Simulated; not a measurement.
# The perfect V wire along [100], 12 atoms a period

Aim: is the V wire along [100], 12 atoms a period a metal or a semiconductor?

Program: an electronic-structure code. Level of theory: DFT PBE, plane waves, PAW; relaxation of a wire's period; PAW set soft_1, in the first sound run; inputs show where later runs differ. Results are calculated unless marked as measured.

## Step 1: Set-up

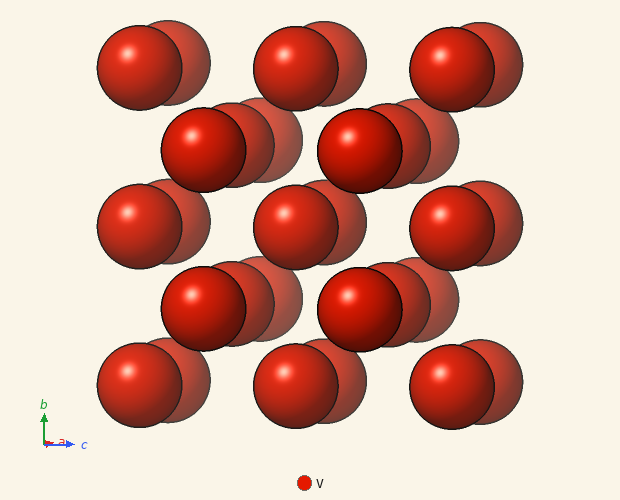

The starting structure, seen from the side, with the c axis across the page (vanadium red). 1×1×2 cells are drawn. Some periodic images of atoms are drawn too.

The cell holds 12 atoms: 12 V. Cell: a = 12.780 Å, b = 12.780 Å, c = 2.990 Å, α = 90.0°, β = 90.0°, γ = 90.0°. Vacuum lies along a and b. The structure's axis is c.

## Step 2: Relaxation of atoms and period

Band widths follow the bond lengths, so the wire is relaxed first. The atoms and the third cell vector are free; the box across stays fixed as vacuum. A Fermi-Dirac smearing is set since the result may be a metal. The pressure printed is a third of the stress's trace over the whole box, vacuum included; only the stress along the axis is relaxed.

input.yaml reads:

```yaml
crystal:
  lattice:
    - [12.78, 0.0, 0.0]
    - [0.0, 12.78, 0.0]
    - [0.0, 0.0, 2.99]
  atoms:
    - { symbol: V, position: [0.383020344, 0.266040689, 0.0] }
    - { symbol: V, position: [0.383020344, 0.5, 0.0] }
    - { symbol: V, position: [0.383020344, 0.733959311, 0.0] }
    - { symbol: V, position: [0.616979656, 0.266040689, 0.0] }
    - { symbol: V, position: [0.616979656, 0.5, 0.0] }
    - { symbol: V, position: [0.616979656, 0.733959311, 0.0] }
    - { symbol: V, position: [0.266040689, 0.383020344, 0.5] }
    - { symbol: V, position: [0.266040689, 0.616979656, 0.5] }
    - { symbol: V, position: [0.5, 0.383020344, 0.5] }
    - { symbol: V, position: [0.5, 0.616979656, 0.5] }
    - { symbol: V, position: [0.733959311, 0.383020344, 0.5] }
    - { symbol: V, position: [0.733959311, 0.616979656, 0.5] }
kpoints:
  mp_grid: { grid: [1, 1, 27] }
scf:
  occupations: { method: fermi_dirac, width: 0.05 }
hamiltonian:
  xc: pbe
  pseudopotentials: { kind: paw, paw: { folder: soft_1 } }
relax:
  cell: { fix: [a, b, alpha, beta, gamma] }
  max_steps: 45
  f_tol: 0.03
```

The run is started by

```sh
> dft run input.yaml --threads 4 --pin off --max-ram 16384MiB --backend cpu --events-out ev --progress --plain --runs-dir out
```

Numbers of over 12 decimals in the logs are rounded to 6 here.

The log of the run:

```text
Engine: dft, aarch64-unknown-linux-gnu
Pseudopotentials: kind: paw
Pseudopotential: V, paw, valence charge 13, recommended cutoff 420 eV (normal), soft_1/V.paw
Functional definition: PBE
  parameter kappa = 0.804
  parameter beta = 0.066725
  exchange = pbe_x(kappa = kappa, mu = beta*pi^2/3)
  correlation = pbe_c(beta = beta)
Crystal: 12 atoms, lattice volume = 488.352 Å³
Basis set: ecut = 420 eV, 9425 PW (Γ), exchange–correlation on 180×180×40 points (8 copies of the dense FFT grid, shifted against one another)
Bands: 94, of which v1, the nominal top of the filled ones, is band 78 counted from 1 (77 counted from 0)
Symmetry: 16 space group operations
Space group: P42/mmc (ITA 131), of the structure as read, at distance tolerance 7.9e-5 Å
k-points: 14 of 27
Non-local potential: V, projectors of the file, l = 0: 3, l = 1: 2, l = 2: 3, l = 3: 1
PAW form: soft (Blöchl's): semilocal exchange-correlation on the pseudo side does not see the compensation charge
PAW one-centre angular grid: V, 590 points (default); XC on 64 Gauss nodes
Initial density: superposition of atomic densities (neutral atoms: chi_scale 0, normalization atom)
Initial wavefunctions: pseudopotential atomic-orbital guess
Functional: x = pbe(κ = 0.804, μ = 0.219515), c = pbe(β = 0.066725)
SCF iter   1: F=—  HF=-34958.578633 eV  |F-HF|=—  |Δ(HF+E_count)|=         —  Δρ=9.71e-2  dr2=3.00e2  ethr=3.10e-3  ⟨swp⟩=10.4  Hψ=6059  notcnv=0
preconditioner: auto → LDOS  [metal: Δε(μ)=0.023 eV  Ē_g=3.269 eV  σ=0.050 eV  W_gap=0.11  n_scr=86 (ndim 8)  ℏωp=13.0 eV  f_vac=0.467  D(μ)=17.01/eV (n_scr^D=130)  β→1.0]
SCF iter   2: F=—  HF=-34977.845928 eV  |F-HF|=—  |Δ(HF+E_count)|=    1.93e1  Δρ=1.27e-1  dr2=9.15e2  ethr=3.10e-3  ⟨swp⟩=13.7  Hψ=11540  notcnv=0  defer=5  recentre
SCF iter   3: F=—  HF=-34939.419415 eV  |F-HF|=—  |Δ(HF+E_count)|=    3.84e1  Δρ=3.70e-2  dr2=5.86e1  ethr=3.10e-3  ⟨swp⟩=13.2  Hψ=9644  notcnv=0
SCF iter   4: F=—  HF=-34935.450699 eV  |F-HF|=—  |Δ(HF+E_count)|=    3.97e0  Δρ=9.45e-3  dr2=4.05e0  ethr=3.10e-3  ⟨swp⟩=7.1  Hψ=3356  notcnv=0  defer=2
SCF iter   5: F=—  HF=-34935.157163 eV  |F-HF|=—  |Δ(HF+E_count)|=   2.94e-1  Δρ=4.42e-3  dr2=3.94e-1  ethr=2.60e-3  ⟨swp⟩=3.3  Hψ=1900  notcnv=0  defer=1
SCF iter   6: F=—  HF=-34935.166542 eV  |F-HF|=—  |Δ(HF+E_count)|=   9.38e-3  Δρ=2.56e-3  dr2=2.30e-1  ethr=2.53e-4  ⟨swp⟩=6.1  Hψ=2620  notcnv=0  defer=2
SCF iter   7: F=—  HF=-34935.144782 eV  |F-HF|=—  |Δ(HF+E_count)|=   2.18e-2  Δρ=1.40e-3  dr2=5.74e-2  ethr=1.48e-4  ⟨swp⟩=2.5  Hψ=1854  notcnv=0  defer=1
SCF iter   8: F=—  HF=-34935.145656 eV  |F-HF|=—  |Δ(HF+E_count)|=   8.74e-4  Δρ=8.32e-4  dr2=2.31e-2  ethr=3.68e-5  ⟨swp⟩=3.1  Hψ=1981  notcnv=0
SCF iter   9: F=—  HF=-34935.144682 eV  |F-HF|=—  |Δ(HF+E_count)|=   9.74e-4  Δρ=2.03e-4  dr2=1.67e-3  ethr=1.48e-5  ⟨swp⟩=1.8  Hψ=1400  notcnv=0
SCF iter  10: F=—  HF=-34935.144612 eV  |F-HF|=—  |Δ(HF+E_count)|=   7.03e-5  Δρ=4.47e-5  dr2=1.33e-5  ethr=1.07e-6  ⟨swp⟩=2.7  Hψ=1882  notcnv=0
SCF iter  11: F=—  HF=-34935.145055 eV  |F-HF|=—  |Δ(HF+E_count)|=   4.44e-4  Δρ=2.43e-5  dr2=2.70e-6  ethr=8.54e-9  ⟨swp⟩=3.7  Hψ=2272  notcnv=0
SCF iter  12: F=—  HF=-34935.145056 eV  |F-HF|=—  |Δ(HF+E_count)|=   2.95e-7  Δρ=1.09e-5  dr2=1.17e-6  ethr=1.73e-9  ⟨swp⟩=2.9  Hψ=2052  notcnv=0
SCF iter  13: F=—  HF=-34935.145056 eV  |F-HF|=—  |Δ(HF+E_count)|=   1.12e-7  Δρ=3.90e-6  dr2=1.58e-7  ethr=7.47e-10  ⟨swp⟩=2.0  Hψ=1722  notcnv=0
SCF iter  14: F=-34935.145056 eV  HF=-34935.145056 eV  |F-HF|=8.59e-10  |Δ(HF+E_count)|=   2.29e-8  Δρ=1.14e-6  dr2=1.36e-8  ethr=6.41e-11  ⟨swp⟩=5.6  Hψ=3992  notcnv=0
SCF 1 converged in 14 iterations: F = -34935.145056 eV  dr2 = 1.36e-8
  greatest PAW one-centre occupation: 1.000 electrons in one spin orbital (limit 2), on the V atom at site 9 (counted from 0), in its partial waves of l = 0
relax step   1: F+E_penalty+E_count = -34935.14505590 eV  Δ(F+E_penalty+E_count) = +0.000e0 eV  max|allowed force component| = 1.564e0 eV/Å  Δτ_max = 0.0000 Å  P = -5.504 GPa  Ω = 488.352 Å³  fix = [a, b, alpha, beta, gamma]  reactions: a -5.195, b -5.195 GPa  (14 SCF iters, dr2 threshold 1.00e-7 eV, accepted)
Crystal: 12 atoms, lattice volume = 467.011 Å³
Basis set: ecut = 420 eV, 9137 PW (Γ), exchange–correlation on 180×180×40 points (8 copies of the dense FFT grid, shifted against one another)
Initial density: handed on by an earlier stage of this run
Initial wavefunctions: those handed on with the density
SCF iter   1: F=—  HF=-34937.894165 eV  |F-HF|=—  |Δ(HF+E_count)|=         —  Δρ=3.42e-2  dr2=2.81e1  ethr=3.10e-3  ⟨swp⟩=12.4  Hψ=6314  notcnv=0
preconditioner: auto → LDOS  [metal: Δε(μ)=0.027 eV  Ē_g=2.809 eV  σ=0.050 eV  W_gap=0.13  n_scr=78 (ndim 8)  ℏωp=13.3 eV  f_vac=0.541  D(μ)=20.73/eV (n_scr^D=190)  β→1.0]
SCF iter   2: F=—  HF=-34937.254244 eV  |F-HF|=—  |Δ(HF+E_count)|=   6.40e-1  Δρ=2.25e-2  dr2=1.49e1  ethr=3.10e-3  ⟨swp⟩=4.1  Hψ=2740  notcnv=0  defer=8
SCF iter   3: F=—  HF=-34936.357126 eV  |F-HF|=—  |Δ(HF+E_count)|=   8.97e-1  Δρ=3.86e-3  dr2=7.29e-2  ethr=3.10e-3  ⟨swp⟩=3.1  Hψ=2126  notcnv=0  defer=7
SCF iter   4: F=—  HF=-34936.350984 eV  |F-HF|=—  |Δ(HF+E_count)|=   6.14e-3  Δρ=2.40e-3  dr2=5.16e-2  ethr=4.67e-5  ⟨swp⟩=3.6  Hψ=3120  notcnv=0  defer=7
SCF iter   5: F=—  HF=-34936.351657 eV  |F-HF|=—  |Δ(HF+E_count)|=   6.74e-4  Δρ=5.26e-4  dr2=1.40e-3  ethr=3.31e-5  ⟨swp⟩=2.1  Hψ=1916  notcnv=0  defer=6
SCF iter   6: F=—  HF=-34936.352773 eV  |F-HF|=—  |Δ(HF+E_count)|=   1.12e-3  Δρ=1.57e-4  dr2=2.00e-4  ethr=8.96e-7  ⟨swp⟩=2.4  Hψ=1790  notcnv=0  defer=6
SCF iter   7: F=—  HF=-34936.353056 eV  |F-HF|=—  |Δ(HF+E_count)|=   2.83e-4  Δρ=8.02e-5  dr2=4.28e-5  ethr=1.28e-7  ⟨swp⟩=2.2  Hψ=1933  notcnv=0  defer=6
SCF iter   8: F=—  HF=-34936.353071 eV  |F-HF|=—  |Δ(HF+E_count)|=   1.50e-5  Δρ=2.15e-5  dr2=2.83e-6  ethr=2.74e-8  ⟨swp⟩=2.6  Hψ=1874  notcnv=0  defer=6
SCF iter   9: F=-34936.353072 eV  HF=-34936.353072 eV  |F-HF|=9.78e-8  |Δ(HF+E_count)|=   1.23e-6  Δρ=7.15e-6  dr2=7.06e-7  ethr=7.69e-10  ⟨swp⟩=5.1  Hψ=4436  notcnv=0
SCF 2 converged in 9 iterations: F = -34936.353072 eV  dr2 = 7.06e-7
relax step   2: F+E_penalty+E_count = -34936.35307201 eV  Δ(F+E_penalty+E_count) = -1.208e0 eV  max|allowed force component| = 4.815e-1 eV/Å  Δτ_max = 0.1721 Å  P = +1.711 GPa  Ω = 467.011 Å³  energy of the carried Pulay correction = +5.984e-3 eV  fix = [a, b, alpha, beta, gamma]  reactions: a +1.409, b +1.409 GPa  (9 SCF iters, dr2 threshold 1.20e-6 eV, accepted)
Crystal: 12 atoms, lattice volume = 474.299 Å³
[...]
SCF iter   6: F=—  HF=-34936.540003 eV  |F-HF|=—  |Δ(HF+E_count)|=   2.85e-4  Δρ=8.56e-5  dr2=1.12e-4  ethr=4.23e-7  ⟨swp⟩=2.1  Hψ=1870  notcnv=0  defer=4
SCF iter   7: F=—  HF=-34936.540016 eV  |F-HF|=—  |Δ(HF+E_count)|=   1.24e-5  Δρ=3.45e-5  dr2=1.48e-5  ethr=7.16e-8  ⟨swp⟩=2.0  Hψ=1721  notcnv=0  defer=4
SCF iter   8: F=—  HF=-34936.540015 eV  |F-HF|=—  |Δ(HF+E_count)|=   8.59e-8  Δρ=1.94e-5  dr2=2.68e-6  ethr=9.50e-9  ⟨swp⟩=2.7  Hψ=2595  notcnv=0  defer=4
SCF iter   9: F=-34936.540016 eV  HF=-34936.540016 eV  |F-HF|=1.30e-7  |Δ(HF+E_count)|=   2.32e-7  Δρ=5.11e-6  dr2=1.13e-7  ethr=7.69e-10  ⟨swp⟩=5.1  Hψ=4053  notcnv=0
SCF 3 converged in 9 iterations: F = -34936.540016 eV  dr2 = 1.13e-7
relax step   3: F+E_penalty+E_count = -34936.54001581 eV  Δ(F+E_penalty+E_count) = -1.869e-1 eV  max|allowed force component| = 3.483e-1 eV/Å  Δτ_max = 0.0415 Å  P = +0.081 GPa  Ω = 474.299 Å³  energy of the carried Pulay correction = +3.910e-3 eV  fix = [a, b, alpha, beta, gamma]  reactions: a -0.101, b -0.101 GPa  (9 SCF iters, dr2 threshold 1.20e-6 eV, accepted)
[...]
relax step   4: F+E_penalty+E_count = -34936.63201140 eV  Δ(F+E_penalty+E_count) = -9.200e-2 eV  max|allowed force component| = 2.121e-1 eV/Å  Δτ_max = 0.0379 Å  P = -0.460 GPa  Ω = 481.319 Å³  energy of the carried Pulay correction = +1.943e-3 eV  fix = [a, b, alpha, beta, gamma]  reactions: a -0.371, b -0.371 GPa  (8 SCF iters, dr2 threshold 1.20e-6 eV, accepted)
[...]
relax step   5: F+E_penalty+E_count = -34936.65406454 eV  Δ(F+E_penalty+E_count) = -2.205e-2 eV  max|allowed force component| = 1.268e-1 eV/Å  Δτ_max = 0.0376 Å  P = -0.161 GPa  Ω = 480.795 Å³  energy of the carried Pulay correction = +2.089e-3 eV  fix = [a, b, alpha, beta, gamma]  reactions: a -0.136, b -0.136 GPa  (8 SCF iters, dr2 threshold 1.20e-6 eV, accepted)
[...]
relax step   6: F+E_penalty+E_count = -34936.66232453 eV  Δ(F+E_penalty+E_count) = -8.260e-3 eV  max|allowed force component| = 1.932e-2 eV/Å  Δτ_max = 0.0147 Å  P = +0.031 GPa  Ω = 479.407 Å³  energy of the carried Pulay correction = +2.476e-3 eV  fix = [a, b, alpha, beta, gamma]  reactions: a +0.044, b +0.044 GPa  (7 SCF iters, dr2 threshold 1.01e-6 eV, accepted)
Initial wavefunctions: pseudopotential atomic-orbital guess (no wavefunctions were taken with the density)
iter 1 solved again at ethr=2.14e-6 eV; its pass at ethr=3.10e-3 eV (dr2=3.34e-3 eV) is discarded
SCF iter   1: F=—  HF=-34936.658643 eV  |F-HF|=—  |Δ(HF+E_count)|=         —  Δρ=3.31e-5  dr2=1.30e-6  ethr=2.14e-6  ⟨swp⟩=4.0  Hψ=9185  notcnv=0
eigensolver tolerance schedule: the retry pair's looser diagonalisation over-reported the residual by 2571.00 of it (diagonalisation noise at an unbounded share of the residual, at the tolerance the schedule requests for it); recorded, not acted on — ethr = c·dr2/N_el stays at c = 1.0e-1
preconditioner: auto → LDOS  [metal: Δε(μ)=0.009 eV  Ē_g=2.565 eV  σ=0.050 eV  W_gap=0.05  n_scr=86 (ndim 8)  ℏωp=13.1 eV  f_vac=0.536  D(μ)=16.59/eV (n_scr^D=122)  β→1.0]
SCF iter   2: F=—  HF=-34936.659051 eV  |F-HF|=—  |Δ(HF+E_count)|=   4.09e-4  Δρ=3.70e-5  dr2=6.00e-6  ethr=8.31e-10  ⟨swp⟩=4.1  Hψ=3459  notcnv=0
SCF iter   3: F=—  HF=-34936.659050 eV  |F-HF|=—  |Δ(HF+E_count)|=   1.54e-6  Δρ=9.85e-6  dr2=4.59e-7  ethr=8.31e-10  ⟨swp⟩=2.4  Hψ=2467  notcnv=0
SCF iter   4: F=—  HF=-34936.659050 eV  |F-HF|=—  |Δ(HF+E_count)|=   8.31e-8  Δρ=3.37e-6  dr2=6.01e-8  ethr=2.95e-10  ⟨swp⟩=2.7  Hψ=2388  notcnv=0
SCF iter   5: F=—  HF=-34936.659050 eV  |F-HF|=—  |Δ(HF+E_count)|=   4.37e-9  Δρ=1.39e-6  dr2=1.55e-8  ethr=3.86e-11  ⟨swp⟩=3.0  Hψ=2320  notcnv=0
SCF iter   6: F=—  HF=-34936.659050 eV  |F-HF|=—  |Δ(HF+E_count)|=  4.15e-10  Δρ=7.31e-7  dr2=4.66e-9  ethr=9.93e-12  ⟨swp⟩=1.9  Hψ=1505  notcnv=0
SCF iter   7: F=—  HF=-34936.659050 eV  |F-HF|=—  |Δ(HF+E_count)|=  4.44e-10  Δρ=1.96e-7  dr2=2.50e-10  ethr=2.98e-12  ⟨swp⟩=2.0  Hψ=1726  notcnv=0
SCF iter   8: F=-34936.659050 eV  HF=-34936.659050 eV  |F-HF|=2.91e-11  |Δ(HF+E_count)|=  2.91e-11  Δρ=4.86e-8  dr2=1.53e-11  ethr=1.00e-12  ⟨swp⟩=5.3  Hψ=4277  notcnv=0
SCF 7 converged in 8 iterations: F = -34936.659050 eV  dr2 = 1.53e-11
relax step   7: F+E_penalty+E_count = -34936.65904984 eV  Δ(F+E_penalty+E_count) = +3.275e-3 eV  max|allowed force component| = 1.951e-2 eV/Å  Δτ_max = 0.0000 Å  P = +0.043 GPa  Ω = 479.407 Å³  fix = [a, b, alpha, beta, gamma]  reactions: a +0.056, b +0.056 GPa  stress off target by 1.65e-2 GPa on what of the cell is left free  SCF on the basis re-selected at this cell (its energy is not comparable with the rows above)  (8 SCF iters)
basis re-selected at this cell: Δ(F+E_penalty+E_count) = +3.275e-3 eV, ΔP = +0.012 GPa vs the last step (what re-selecting the basis moved, of the pressure what is left beyond the Pulay correction that the steps carried, after the strain that the cell walked since its last selection, with what the two solves' SCF thresholds leave and, on support functions, any second-order correction that the steps lacked; it is no m [...]
SCF converged after 8 iterations
Free energy (F): -34936.659050 eV
Harris-Foulkes:  -34936.659050 eV  (|F-HF|=2.91e-11)
Internal energy: -34936.520903 eV  (E = F + TS)
E sigma→0 (E₀):  -34936.589976 eV
Entropy (-TS):   -0.138147 eV (-11.512 meV/atom)
Fermi energy:    3.597917 eV
--- Per-component energies (eV) ---
  E_band       = -3770.286415
  E_kinetic    = 3548.423267
  E_local      = -74616.031838  (includes V_loc(G=0)·N_el)
  E_nonlocal   = 1006.945316
  E_hartree    = 35293.995785
  E_xc         = -1370.246284
  E_vxc        = -1732.375640  (∫ρ·V_xc dr)
  E_paw        = -13517.219491  (= ΣΔE_a)
  E_vpaw       = -2565.252543  (= ΣTr[D̂ρ^β])
  E_aug_tail   = 0.012556  (compensation charges beyond the density's cutoff)
  E_ewald      = 14717.599787
  E_smearing   = -0.138147  (= −TS)
  E_closure    = 0.000000  (closes the sum)
  Σ components = -34936.659050   (vs F -34936.659050, Δ=0.00e0)
--- Forces (eV/Å), atoms counted from 1 ---
  atom   1  V     -0.01951269     0.00103744     0.00000000
  atom   2  V     -0.00421550     0.00000000     0.00000000
  atom   3  V     -0.01951269    -0.00103744     0.00000000
  atom   4  V      0.01951269     0.00103744     0.00000000
  atom   5  V      0.00421550     0.00000000     0.00000000
  atom   6  V      0.01951269    -0.00103744     0.00000000
  atom   7  V      0.00103744    -0.01951269     0.00000000
  atom   8  V      0.00103744     0.01951269     0.00000000
  atom   9  V     -0.00000000    -0.00421550     0.00000000
  atom  10  V     -0.00000000     0.00421550     0.00000000
  atom  11  V     -0.00103744    -0.01951269     0.00000000
  atom  12  V     -0.00103744     0.01951269     0.00000000
  max |Σ_I F_I| component: 6.94e-18 eV/Å
--- Stress (GPa, compression-positive) ---
        0.056005       0.000000       0.000000
        0.000000       0.056005       0.000000
        0.000000       0.000000       0.016520
  P = ⅓ Tr σ = 0.0428 GPa (0.428 kbar)
--- Relaxed structure (6 steps of the walk, 6 accepted, 1 SCFs on fresh bases) ---
  F+E_penalty+E_count = -34936.65904984 eV   max|allowed force component| = 1.951e-2 eV/Å   (the final SCF, on the basis selected at the relaxed cell)
  cell:  # Å, volume = 479.4068 Å³
    - [12.78, 0.0, 0.0]
    - [0.0, 12.78, 0.0]
    - [0.0, 0.0, 2.935232]
  atoms:
    - { symbol: V, position: [0.378965, 0.279792, 0.0] }
    - { symbol: V, position: [0.383654, 0.5, 0.0] }
    - { symbol: V, position: [0.378965, 0.720208, 0.0] }
    - { symbol: V, position: [0.621035, 0.279792, 0.0] }
    - { symbol: V, position: [0.616346, 0.5, 0.0] }
    - { symbol: V, position: [0.621035, 0.720208, 0.0] }
    - { symbol: V, position: [0.279792, 0.378965, 0.5] }
    - { symbol: V, position: [0.279792, 0.621035, 0.5] }
    - { symbol: V, position: [0.5, 0.383654, 0.5] }
    - { symbol: V, position: [0.5, 0.616346, 0.5] }
    - { symbol: V, position: [0.720208, 0.378965, 0.5] }
    - { symbol: V, position: [0.720208, 0.621035, 0.5] }
```

The job ended after 1.9 min (4 threads of Arm Neoverse V1, shared host; peak memory 1.6 GiB; 7.6 min of CPU time).

This run has no spin polarisation, although V can carry a moment.

(Part 1 of 2 ends here.)

[Logs are printed without paths, hosts, clocks, repeated set-up lines and the standing remarks that a program may print on its own settings, such as how far it seeks lower states.]

[Hosts, paths, dates, database ids (printed as entryN), source tags and the programs' standing remarks are cut or masked in the printed files.]
